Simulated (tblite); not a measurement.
Geometry relaxation of C3H17ClF2GeSi5 (part 1 of 2)

System: C3H17ClF2GeSi5, SMILES [CH3][GeH2][Si@H](Cl)[Si@@H](C)[Si@H]([SiH3])[Si](C)(F)F.
Method: GFN2-xTB geometry optimisation, gas phase (tblite 0.8.0).

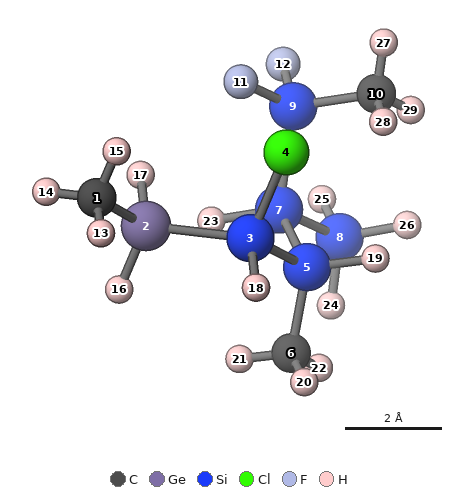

**Figure 1.** The starting structure (ball-and-stick view, seen at a tilt; atoms are numbered from 1 in the order of the input). Sticks mark near contacts.

**The input**
```
{"job": {"xc": "GFN2-xTB", "basis": "xTB", "kind": "relax"}, "charge": 0, "multiplicity": 1}
C      4.101400     1.769000     1.077300
Ge     2.790300     0.490500     0.405900
Si     1.140200     1.608600    -0.721600
Cl     0.234800     3.024100     0.533500
Si    -0.392400     0.142200    -1.426800
C      0.290600    -0.784300    -2.902000
Si    -0.859700    -1.315500     0.180900
Si    -2.449700    -2.691800    -0.537000
Si    -1.593400    -0.250400     1.997000
C     -2.985300     0.903300     1.506600
F     -0.343400     0.634900     2.685200
F     -2.176900    -1.374000     3.115200
H      4.527700     2.326700     0.233500
H      4.899200     1.237000     1.624600
H      3.584500     2.494500     1.762800
H      3.485400    -0.513000    -0.531700
H      2.174100    -0.279700     1.611700
H      1.710200     2.301900    -1.882800
H     -1.615900     0.857800    -1.824700
H      0.541700    -0.064800    -3.704200
H      1.213300    -1.315800    -2.590900
H     -0.458900    -1.510300    -3.259500
H      0.351300    -2.081700     0.533800
H     -1.985400    -3.411000    -1.739300
H     -2.779200    -3.660700     0.519100
H     -3.662100    -1.911700    -0.869700
H     -3.351000     1.445800     2.399100
H     -2.605500     1.639000     0.763800
H     -3.805900     0.317200     1.051100
```

The first line tells a small driver script what to run in tblite; the rest is the geometry in Å.

Machine: 1 CPU thread, shared host.

Command:
```bash
OMP_NUM_THREADS=1 python <driver script> task.json out
```

**Log**
```
step      E/eV     max force
  0   -1082.14401    1.947
  1   -1082.43599    1.093
  2   -1082.59576    0.918
  3   -1082.64839    0.725
  4   -1082.77206    0.685
  5   -1082.82067    0.607
  6   -1082.89190    0.418
  7   -1082.92319    0.431
  8   -1082.95258    0.356
  9   -1082.97062    0.440
 10   -1082.98824    0.421
 11   -1083.00288    0.290
 12   -1083.01574    0.311
 13   -1083.02748    0.238
 14   -1083.03772    0.240
 15   -1083.04552    0.203
 16   -1083.05147    0.193
 17   -1083.05635    0.140
 18   -1083.06110    0.158
 19   -1083.06635    0.137
 20   -1083.07207    0.176
 21   -1083.07742    0.151
 22   -1083.08137    0.112
 23   -1083.08417    0.117
 24   -1083.08687    0.123
 25   -1083.09029    0.121
 26   -1083.09474    0.172
 27   -1083.09996    0.163
 28   -1083.10544    0.173
 29   -1083.11146    0.184
 30   -1083.11835    0.231
 31   -1083.12473    0.208
 32   -1083.12924    0.135
 33   -1083.13206    0.109
 34   -1083.13398    0.130
 35   -1083.13593    0.174
 36   -1083.13817    0.162
 37   -1083.14022    0.103
 38   -1083.14194    0.097
 39   -1083.14341    0.093
 40   -1083.14460    0.100
 41   -1083.14553    0.067
 42   -1083.14623    0.060
 43   -1083.14688    0.065
 44   -1083.14763    0.091
 45   -1083.14838    0.081
 46   -1083.14895    0.061
 47   -1083.14938    0.057
 48   -1083.14983    0.076
 49   -1083.15039    0.086
 50   -1083.15103    0.064
 51   -1083.15165    0.060
 52   -1083.15222    0.064
 53   -1083.15277    0.069
 54   -1083.15332    0.072
 55   -1083.15377    0.056
 56   -1083.15412    0.042
 57   -1083.15444    0.040
 58   -1083.15477    0.040
 59   -1083.15477    0.040
 60   -1083.15494    0.024
 61   -1083.15525    0.036
 62   -1083.15538    0.047
 63   -1083.15576    0.050
 64   -1083.15598    0.031
 65   -1083.15618    0.026
 66   -1083.15638    0.039
 67   -1083.15666    0.047
 68   -1083.15693    0.045
 69   -1083.15714    0.038
 70   -1083.15732    0.035
 71   -1083.15754    0.048
 72   -1083.15784    0.054
 73   -1083.15815    0.040
 74   -1083.15841    0.029
 75   -1083.15865    0.035
 76   -1083.15893    0.052
 77   -1083.15927    0.055
 78   -1083.15962    0.051
 79   -1083.15992    0.046
 80   -1083.16021    0.037
 81   -1083.16056    0.054
 82   -1083.16094    0.053
 83   -1083.16128    0.038
 84   -1083.16156    0.033
 85   -1083.16184    0.041
 86   -1083.16223    0.058
 87   -1083.16270    0.059
 88   -1083.16317    0.043
 89   -1083.16351    0.037
 90   -1083.16376    0.033
 91   -1083.16397    0.038
 92   -1083.16414    0.026
 93   -1083.16426    0.019
 94   -1083.16436    0.021
 95   -1083.16448    0.032
 96   -1083.16463    0.037
 97   -1083.16480    0.030
 98   -1083.16498    0.028
 99   -1083.16516    0.027
100   -1083.16537    0.042
101   -1083.16561    0.049
102   -1083.16586    0.040
103   -1083.16608    0.031
104   -1083.16628    0.027
105   -1083.16648    0.040
106   -1083.16668    0.049
107   -1083.16687    0.045
108   -1083.16703    0.032
109   -1083.16718    0.026
110   -1083.16735    0.031
111   -1083.16757    0.039
112   -1083.16784    0.039
113   -1083.16812    0.035
114   -1083.16835    0.031
115   -1083.16851    0.032
116   -1083.16863    0.032
117   -1083.16875    0.033
118   -1083.16892    0.039
119   -1083.16914    0.046
120   -1083.16934    0.040
121   -1083.16949    0.024
122   -1083.16957    0.019
123   -1083.16963    0.021
124   -1083.16970    0.028
125   -1083.16978    0.026
126   -1083.16989    0.024
127   -1083.17000    0.022
128   -1083.17007    0.015
129   -1083.17012    0.015
130   -1083.17017    0.020
131   -1083.17023    0.023
132   -1083.17030    0.022
133   -1083.17036    0.014
134   -1083.17040    0.011
135   -1083.17043    0.013
136   -1083.17048    0.017
137   -1083.17053    0.022
138   -1083.17058    0.021
139   -1083.17063    0.014
140   -1083.17066    0.012
141   -1083.17070    0.016
142   -1083.17075    0.017
143   -1083.17081    0.019
144   -1083.17088    0.020
145   -1083.17096    0.021
146   -1083.17105    0.024
147   -1083.17116    0.025
148   -1083.17129    0.026
149   -1083.17144    0.032
150   -1083.17162    0.030
151   -1083.17179    0.027
152   -1083.17196    0.026
153   -1083.17217    0.031
154   -1083.17248    0.045
155   -1083.17294    0.056
156   -1083.17348    0.056
157   -1083.17390    0.038
158   -1083.17417    0.031
159   -1083.17443    0.046
160   -1083.17481    0.061
161   -1083.17528    0.061
162   -1083.17567    0.041
163   -1083.17589    0.023
164   -1083.17602    0.030
165   -1083.17616    0.039
166   -1083.17636    0.043
167   -1083.17661    0.038
168   -1083.17687    0.035
169   -1083.17714    0.043
170   -1083.17747    0.046
171   -1083.17786    0.043
172   -1083.17815    0.033
173   -1083.17835    0.033
174   -1083.17852    0.032
175   -1083.17871    0.030
176   -1083.17896    0.034
177   -1083.17925    0.038
178   -1083.17952    0.043
179   -1083.17978    0.041
180   -1083.17999    0.038
181   -1083.18023    0.040
182   -1083.18051    0.045
183   -1083.18089    0.045
184   -1083.18123    0.042
185   -1083.18156    0.035
186   -1083.18194    0.065
187   -1083.18239    0.088
188   -1083.18294    0.108
189   -1083.18368    0.073
190   -1083.18465    0.041
191   -1083.18503    0.042
192   -1083.18609    0.081
193   -1083.18766    0.113
194   -1083.18845    0.162
195   -1083.19106    0.115
196   -1083.19214    0.084
197   -1083.19346    0.062
198   -1083.19415    0.057
199   -1083.19580    0.069
200   -1083.19698    0.068
201   -1083.19800    0.076
202   -1083.19907    0.068
203   -1083.20024    0.070
204   -1083.20130    0.061
205   -1083.20198    0.081
206   -1083.20274    0.058
207   -1083.20356    0.054
208   -1083.20486    0.067
209   -1083.20614    0.105
210   -1083.20778    0.124
211   -1083.20963    0.106
212   -1083.21137    0.082
213   -1083.21243    0.106
214   -1083.21353    0.104
215   -1083.21463    0.086
216   -1083.21681    0.100
217   -1083.21806    0.138
218   -1083.22018    0.145
219   -1083.22201    0.125
220   -1083.22461    0.103
221   -1083.22738    0.109
222   -1083.23003    0.116
223   -1083.23156    0.201
224   -1083.23434    0.134
225   -1083.23664    0.124
226   -1083.24013    0.126
227   -1083.24263    0.148
228   -1083.24597    0.138
229   -1083.24850    0.097
230   -1083.25053    0.085
231   -1083.25179    0.065
232   -1083.25287    0.111
233   -1083.25407    0.080
234   -1083.25568    0.060
235   -1083.25673    0.071
236   -1083.25760    0.062
237   -1083.25839    0.047
238   -1083.25917    0.048
239   -1083.25994    0.050
240   -1083.26066    0.059
241   -1083.26128    0.058
242   -1083.26184    0.048
243   -1083.26247    0.055
244   -1083.26333    0.080
245   -1083.26443    0.089
246   -1083.26552    0.076
247   -1083.26632    0.054
248   -1083.26688    0.048
249   -1083.26742    0.053
250   -1083.26807    0.072
251   -1083.26874    0.069
252   -1083.26928    0.048
253   -1083.26969    0.042
254   -1083.27003    0.041
255   -1083.27039    0.036
256   -1083.27075    0.055
257   -1083.27111    0.054
258   -1083.27145    0.038
259   -1083.27179    0.034
260   -1083.27214    0.042
261   -1083.27255    0.049
262   -1083.27301    0.052
263   -1083.27347    0.045
264   -1083.27382    0.038
265   -1083.27405    0.036
266   -1083.27423    0.034
267   -1083.27444    0.038
268   -1083.27467    0.042
269   -1083.27487    0.032
270   -1083.27503    0.037
271   -1083.27517    0.036
272   -1083.27533    0.028
273   -1083.27552    0.033
274   -1083.27570    0.023
275   -1083.27583    0.026
276   -1083.27594    0.025
277   -1083.27609    0.031
278   -1083.27624    0.028
279   -1083.27638    0.025
280   -1083.27647    0.017
281   -1083.27655    0.022
282   -1083.27666    0.030
283   -1083.27681    0.032
284   -1083.27699    0.035
285   -1083.27717    0.032
286   -1083.27733    0.027
287   -1083.27748    0.024
288   -1083.27764    0.024
289   -1083.27780    0.025
290   -1083.27797    0.028
291   -1083.27815    0.036
292   -1083.27837    0.038
293   -1083.27862    0.042
294   -1083.27886    0.045
295   -1083.27904    0.033
296   -1083.27918    0.023
297   -1083.27928    0.019
298   -1083.27937    0.020
299   -1083.27946    0.023
300   -1083.27954    0.021
301   -1083.27962    0.021
302   -1083.27970    0.018
303   -1083.27977    0.017
304   -1083.27985    0.020
305   -1083.27993    0.017
306   -1083.28001    0.017
307   -1083.28009    0.017
308   -1083.28016    0.020
309   -1083.28022    0.020
310   -1083.28026    0.015
311   -1083.28030    0.018
312   -1083.28036    0.023
313   -1083.28045    0.034
314   -1083.28056    0.040
315   -1083.28067    0.029
316   -1083.28077    0.023
317   -1083.28087    0.020
318   -1083.28098    0.042
319   -1083.28112    0.049
320   -1083.28131    0.039
321   -1083.28152    0.030
322   -1083.28172    0.026
323   -1083.28192    0.029
324   -1083.28208    0.026
325   -1083.28223    0.030
326   -1083.28240    0.033
327   -1083.28258    0.029
328   -1083.28273    0.029
329   -1083.28288    0.024
330   -1083.28303    0.026
331   -1083.28324    0.028
332   -1083.28338    0.030
333   -1083.28356    0.023
334   -1083.28373    0.032
335   -1083.28394    0.032
336   -1083.28416    0.032
337   -1083.28436    0.026
338   -1083.28454    0.024
339   -1083.28471    0.041
340   -1083.28496    0.044
341   -1083.28524    0.037
342   -1083.28580    0.037
343   -1083.28596    0.034
344   -1083.28640    0.032
345   -1083.28669    0.032
346   -1083.28702    0.036
347   -1083.28731    0.035
348   -1083.28760    0.040
349   -1083.28803    0.047
350   -1083.28847    0.060
351   -1083.28896    0.060
352   -1083.28942    0.037
353   -1083.28973    0.039
354   -1083.28986    0.043
355   -1083.29010    0.034
356   -1083.29045    0.031
357   -1083.29064    0.038
358   -1083.29092    0.038
359   -1083.29117    0.041
360   -1083.29146    0.043
361   -1083.29170    0.039
362   -1083.29193    0.037
363   -1083.29215    0.031
364   -1083.29238    0.033
365   -1083.29260    0.033
366   -1083.29281    0.036
367   -1083.29301    0.048
368   -1083.29324    0.050
369   -1083.29354    0.053
370   -1083.29389    0.046
371   -1083.29421    0.046
372   -1083.29450    0.040
373   -1083.29476    0.042
374   -1083.29510    0.047
375   -1083.29559    0.067
376   -1083.29614    0.064
377   -1083.29665    0.043
378   -1083.29709    0.036
379   -1083.29752    0.046
380   -1083.29796    0.056
381   -1083.29849    0.055
382   -1083.29910    0.065
383   -1083.29970    0.069
384   -1083.30034    0.070
385   -1083.30095    0.047
386   -1083.30150    0.050
387   -1083.30210    0.051
388   -1083.30279    0.053
389   -1083.30356    0.062
390   -1083.30403    0.063
391   -1083.30470    0.077
392   -1083.30511    0.062
393   -1083.30581    0.055
394   -1083.30610    0.051
395   -1083.30654    0.054
396   -1083.30681    0.041
397   -1083.30712    0.046
398   -1083.30748    0.043
399   -1083.30789    0.040
400   -1083.30828    0.042
401   -1083.30864    0.044
402   -1083.30899    0.041
403   -1083.30934    0.035
404   -1083.30972    0.047
405   -1083.31010    0.049
406   -1083.31050    0.049
407   -1083.31081    0.039
408   -1083.31110    0.039
409   -1083.31135    0.026
410   -1083.31158    0.034
411   -1083.31182    0.032
412   -1083.31208    0.035
413   -1083.31236    0.040
414   -1083.31265    0.038
415   -1083.31295    0.051
416   -1083.31327    0.048
417   -1083.31359    0.037
418   -1083.31391    0.034
419   -1083.31424    0.045
420   -1083.31459    0.053
421   -1083.31493    0.050
422   -1083.31521    0.036
423   -1083.31544    0.034
424   -1083.31567    0.035
425   -1083.31593    0.037
426   -1083.31621    0.034
427   -1083.31647    0.050
428   -1083.31669    0.050
429   -1083.31690    0.037
430   -1083.31710    0.033
431   -1083.31730    0.042
432   -1083.31747    0.036
433   -1083.31759    0.023
434   -1083.31769    0.023
435   -1083.31776    0.025
436   -1083.31783    0.028
437   -1083.31791    0.023
438   -1083.31802    0.028
439   -1083.31814    0.029
440   -1083.31827    0.025
441   -1083.31839    0.025
442   -1083.31849    0.022
443   -1083.31860    0.024
444   -1083.31869    0.025
445   -1083.31878    0.026
446   -1083.31885    0.021
447   -1083.31893    0.021
448   -1083.31901    0.020
449   -1083.31910    0.019
450   -1083.31919    0.019
451   -1083.31927    0.018
452   -1083.31935    0.020
453   -1083.31942    0.018
454   -1083.31948    0.021
455   -1083.31953    0.022
456   -1083.31958    0.014
457   -1083.31962    0.012
458   -1083.31966    0.013
459   -1083.31969    0.014
460   -1083.31973    0.015
461   -1083.31976    0.016
462   -1083.31979    0.010
463   -1083.31981    0.009
464   -1083.31983    0.010
465   -1083.31986    0.015
466   -1083.31988    0.013
467   -1083.31991    0.010
468   -1083.31994    0.011
469   -1083.31997    0.015
470   -1083.31999    0.016
471   -1083.32001    0.012
472   -1083.32002    0.009
473   -1083.32003    0.008
474   -1083.32004    0.008
475   -1083.32005    0.006
476   -1083.32007    0.008
477   -1083.32008    0.010
478   -1083.32009    0.012
479   -1083.32010    0.011
480   -1083.32011    0.007
481   -1083.32012    0.006
482   -1083.32013    0.008
483   -1083.32014    0.010
484   -1083.32015    0.010
485   -1083.32016    0.007
486   -1083.32017    0.006
487   -1083.32018    0.008
488   -1083.32019    0.009
489   -1083.32020    0.007
490   -1083.32021    0.007
491   -1083.32022    0.006
492   -1083.32023    0.006
493   -1083.32023    0.006
494   -1083.32024    0.005
495   -1083.32024    0.005
496   -1083.32025    0.006
497   -1083.32025    0.006
498   -1083.32026    0.005
499   -1083.32026    0.005
500   -1083.32027    0.004
501   -1083.32027    0.004
502   -1083.32027    0.004
503   -1083.32027    0.004
504   -1083.32028    0.004
505   -1083.32028    0.004
```

**Trajectory as extended XYZ (Å, eV, eV/Å), 8 of the 12 frames kept, from step=0 to step=505**
```
29
Properties=species:S:1:pos:R:3:forces:R:3 step=0 energy=-1082.14401
C     4.1014    1.7690    1.0773    0.0980   0.3390   0.6000
Ge    2.7903    0.4905    0.4059   -0.1060  -0.4350   0.5500
Si    1.1402    1.6086   -0.7216    0.0800   1.4570   0.2460
Cl    0.2348    3.0241    0.5335    0.4330  -0.4640  -0.5410
Si   -0.3924    0.1422   -1.4268   -0.6110   0.7800  -0.8410
C     0.2906   -0.7843   -2.9020    0.3330  -0.2270  -0.5840
Si   -0.8597   -1.3155    0.1809    0.9240  -0.8340   0.8630
Si   -2.4497   -2.6918   -0.5370   -1.0700  -1.1480  -0.3740
Si   -1.5934   -0.2504    1.9970    0.4750  -0.0480   1.8880
C    -2.9853    0.9033    1.5066   -0.2130   0.4570   0.1390
F    -0.3434    0.6349    2.6852   -1.2980  -0.9130  -0.3020
F    -2.1769   -1.3740    3.1152    0.6690   1.3310  -0.8440
H     4.5277    2.3267    0.2335    0.0130  -0.1100   0.3880
H     4.8992    1.2370    1.6246   -0.2450   0.5370  -0.1870
H     3.5845    2.4945    1.7628    0.6220  -0.6700  -0.5840
H     3.4854   -0.5130   -0.5317   -0.1520   0.0940   0.3620
H     2.1741   -0.2797    1.6117    0.4620   0.1210  -0.5410
H     1.7102    2.3019   -1.8828    0.0860   0.2850   0.0600
H    -1.6159    0.8578   -1.8247   -0.1560   0.0060  -0.1790
H     0.5417   -0.0648   -3.7042   -0.1050  -0.6990   0.2800
H     1.2133   -1.3158   -2.5909   -0.6040   0.2350  -0.4300
H    -0.4589   -1.5103   -3.2595    0.6270   0.3290  -0.0430
H     0.3513   -2.0817    0.5338    0.0960  -0.0630  -0.0140
H    -1.9854   -3.4110   -1.7393   -0.2420   0.0250   0.1480
H    -2.7792   -3.6607    0.5191   -0.1500  -0.0290  -0.2540
H    -3.6621   -1.9117   -0.8697    0.1170  -0.2480  -0.0260
H    -3.3510    1.4458    2.3991   -0.0510  -0.1830  -0.6970
H    -2.6055    1.6390    0.7638   -0.4420  -0.4800   0.5860
H    -3.8059    0.3172    1.0511    0.4090   0.5520   0.3290
```

Run time: the GFN2-xTB geometry optimisation behind this (29 atoms in its input) took 13 s of wall time on one thread of Arm Neoverse V1. The machine was shared, so the time is rough.
